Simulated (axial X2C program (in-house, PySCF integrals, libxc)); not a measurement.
# Relativistic diatomic calculation, with input and output: TaB

- system: TaB, single determinant with Ω = 3.
- method: PBEsol, two-component X2C with atomic mean-field Coulomb and Gaunt terms, Ta dyall-cv3z, B dyall-v3z (cores contracted) (axial X2C program (in-house, PySCF integrals, libxc))

### The input
```
{"zs": [73, 5], "q": 0, "bas": ["dyall-cv3z", "dyall-v3z"], "levels": ["PBE0", "HF", "PBEsol"], "cc": true, "r0": 2.31, "thr": -1.0, "nmax": 90, "npts": 10, "nst": 2, "ntry": 6}
```

The line is the task of a batch: nuclear charges, charge, bases, the levels to run, a first guess of the distance and further settings. This report covers PBEsol with spin-orbit coupling. The log is that of the reference distance 2.071 Å.

Hardware: 1 thread of Arm Neoverse V1, 24 GiB of memory available, shared host.

The run was one of a batch that the task file lists, launched with:
```bash
python <driver script> task.json out
```

### Log
```
two-component X2C + atomic mean field  PBEsol
basis functions 227  fitting functions 1170  grid points 5079
iter        total energy     max residual
   1     -15623.322478478     6.96e-01
   2     -15623.327467034     2.63e-02
   3     -15623.328657602     2.36e-01
   4     -15623.328904448     1.55e-02
   5     -15623.329310414     2.03e-01
   6     -15623.331217029     3.90e-02
   7     -15623.331274211     1.76e-03
   8     -15623.331285932     7.29e-03
   9     -15623.331291859     8.47e-04
  10     -15623.331293974     1.46e-03
  11     -15623.331295876     1.89e-04
  12     -15623.331296038     1.33e-04
  13     -15623.331296045     2.70e-06
converged
one-electron -21618.42770745  Coulomb 6234.76682960  exact exchange 0.00000000  xc functional -319.58645214  nuclear repulsion 93.26397006  atomic mean-field constant -13.34793611
```

### The points of the curve

```tsv
R (Å)	E (hartree)	dipole (D; origin at the first atom, positive when the second is positive)	highest filled (eV)	lowest empty (eV)
1.947	−15623.325722	−2.46	−3.40	−3.58
2.009	−15623.329973	−2.50	−3.40	−3.43
2.071	−15623.331296	−2.54	−3.40	−3.30
2.143	−15623.329902	−2.59	−3.42	−3.34
2.216	−15623.326122	−2.64	−3.43	−3.40
```

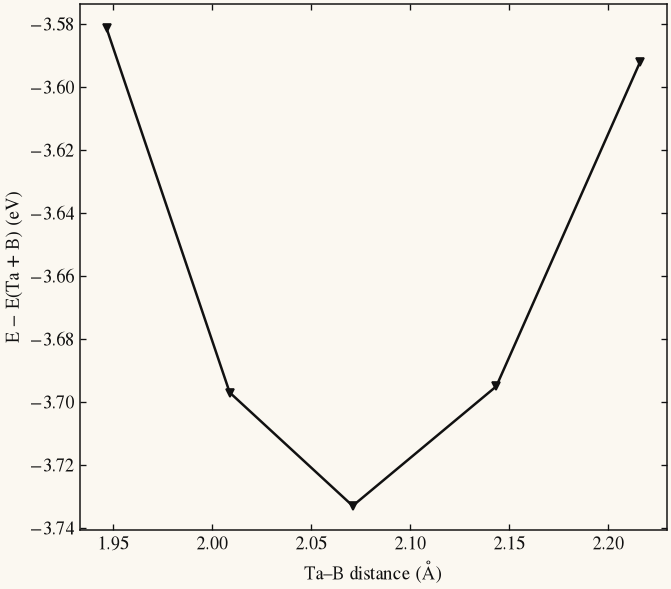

Energy at 5 bond lengths, for one set of occupations held fixed; the line joins the points. A polynomial of degree 3 through 5 points gives rₑ = 2.072 Å, ωₑ = 652.7 cm⁻¹ and Bₑ = 0.3782 cm⁻¹. The minimum lies 3.73 eV below Ta + B, each computed as one determinant at the same level.

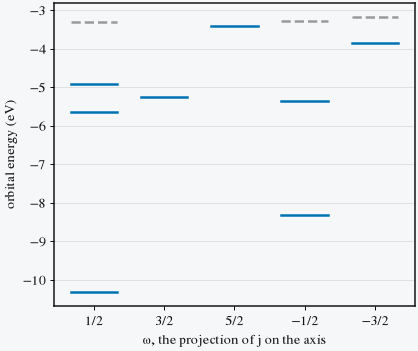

Orbital energies near the frontier at 2.07 Å, filled (solid) and empty (dashed). The highest filled spinor (5/2; 99 % Ta d) lies at −3.40 eV, the lowest empty one (1/2; 49 % Ta d, 44 % B p) at −3.30 eV.

### Results in brief

| quantity | value |
| --- | --- |
| outcome | converged |
| bond length rₑ | 2.072 Å |
| ωₑ | 652.7 cm⁻¹ |
| energy at the minimum | −15623.33129 hartree |
| depth below the fragments | 3.73 eV |
| wall time | 7.5 s |
| peak memory | 0.6 GiB |

### Remarks

To bear in mind: 5 of the 10 points asked for were kept; at some distances an empty level lies below a filled one, since the occupations are held fixed.
